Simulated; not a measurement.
# Layer-resolved density of states of three layers of 1T-CrSe₂

The density of states of three layers of 1T-CrSe₂, projected onto the atoms of each layer (PBE+U-D3(BJ), 18 × 18 k-points in the plane). Symbols along the top name the layers, the dashed line is the Fermi level. The brightest or darkest 1 % of values share one colour.

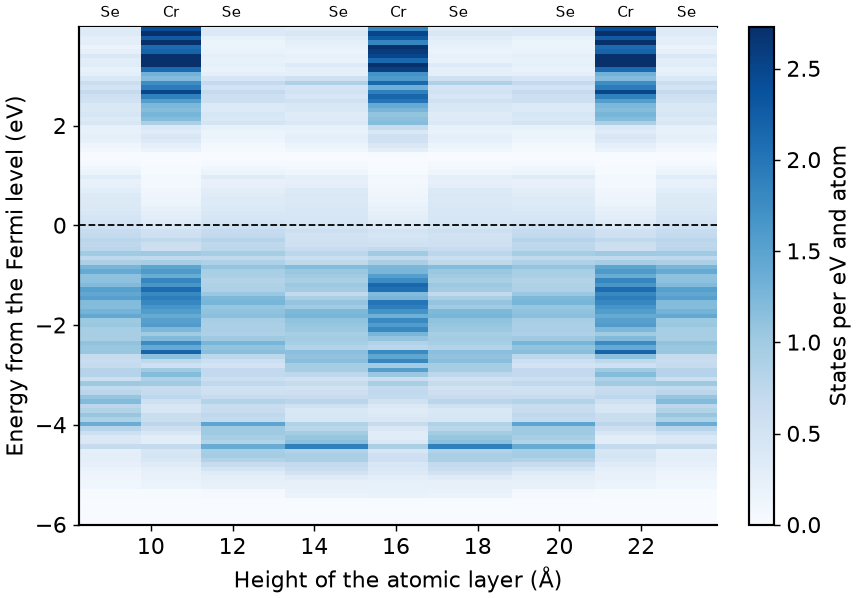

Within 1 eV of the Fermi level the Se layers at 9.0 and 23.1 Å have the most states, 0.62 per eV and atom, and the Cr layer at 16.1 Å the fewest, 0.46. Only some of the empty bands were computed, so the map stops below the last of them and may lack states near its top. Whether such a sheet can be made isn't tested here.

The run (SCF, bands and DOS, PBE+U-D3(BJ), spin-polarised, CrSe2, 9 atoms, k-mesh 18×18×1, cutoff 420 eV) took 39 s on 8 threads of AMD EPYC 9B45 (Zen 5), shared host.
